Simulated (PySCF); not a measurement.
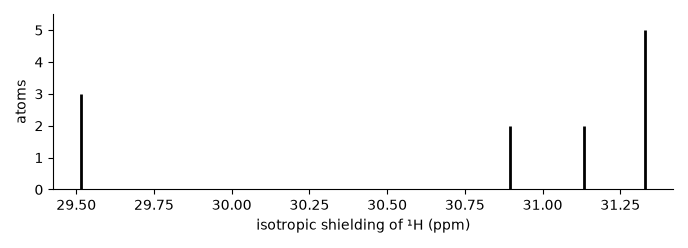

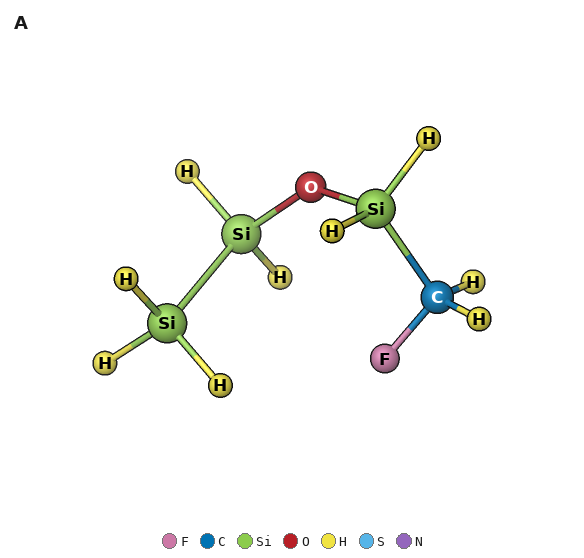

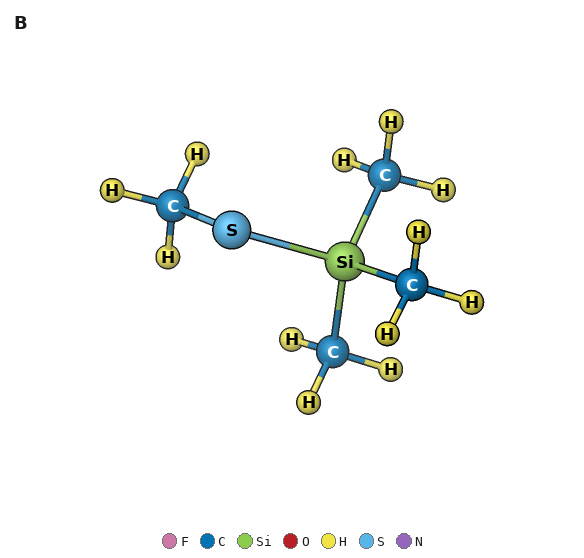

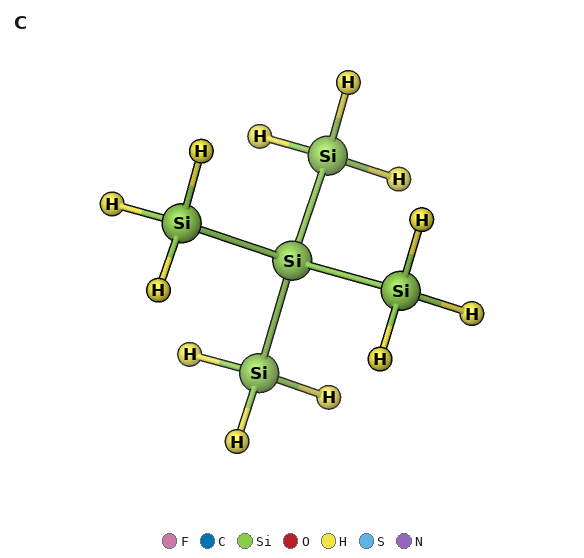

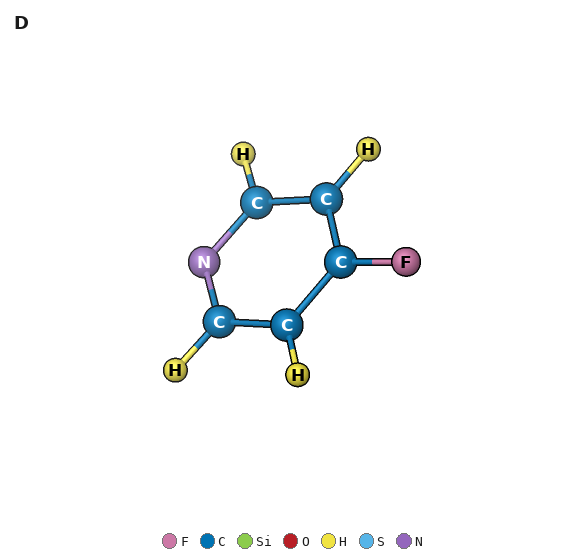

The sticks are computed shieldings of one of the molecules, for one fixed geometry (PBE0-D3(BJ)/def2-SVP) with near-equal lines merged to their mean. Low shielding means a high chemical shift. Method: GIAO B3LYP/pcSseg-1 NMR shielding, non-relativistic, gas phase (PySCF 2.14.0).

**Which molecule gives this pattern?**

B, `CS[Si](C)(C)C`. Its 12 H atoms give lines at 29.52 (3 atoms), 30.90 (2 atoms), 31.13 (2 atoms), 31.33 (5 atoms) ppm.

Cost: 4 timed runs behind this (B3LYP/pcSseg-1 NMR shielding; inputs of 11 to 18 atoms) needed 13 to 23 s of wall time each, on one thread (processor not recorded).
